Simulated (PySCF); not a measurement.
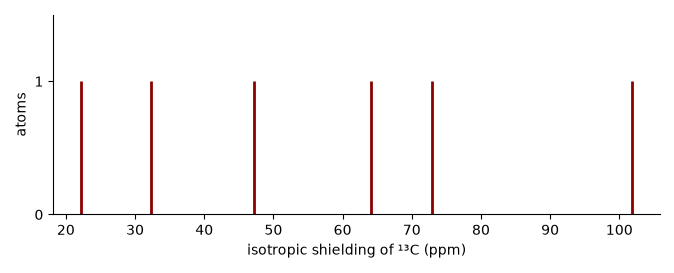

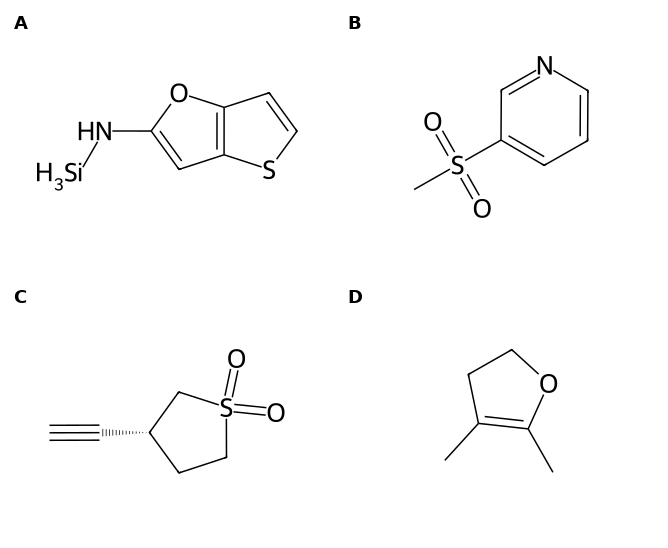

The sticks are computed shieldings of one of the molecules, for one fixed geometry (GFN2-xTB) with near-equal lines merged to their mean. Low shielding means a high chemical shift. Method: GIAO PBE0/pcSseg-1 NMR shielding, non-relativistic, gas phase (PySCF 2.14.0).

Question: Match the spectrum to a structure.

Answer: A, `[SiH3]Nc1cc2sccc2o1`. Its 6 C atoms give lines at 22.2, 32.3, 47.3, 64.1, 72.9, 101.8 ppm.

The geometry is semi-empirical. Around Si such bond lengths and angles can be off by a tenth of an ångström or more and by several degrees, and values that hang on the shape move with them.

Run times: 4 timed runs behind this (PBE0/pcSseg-1 NMR shielding; inputs of 17 atoms) took 21 to 45 s of wall time each, on one thread (processor not recorded).
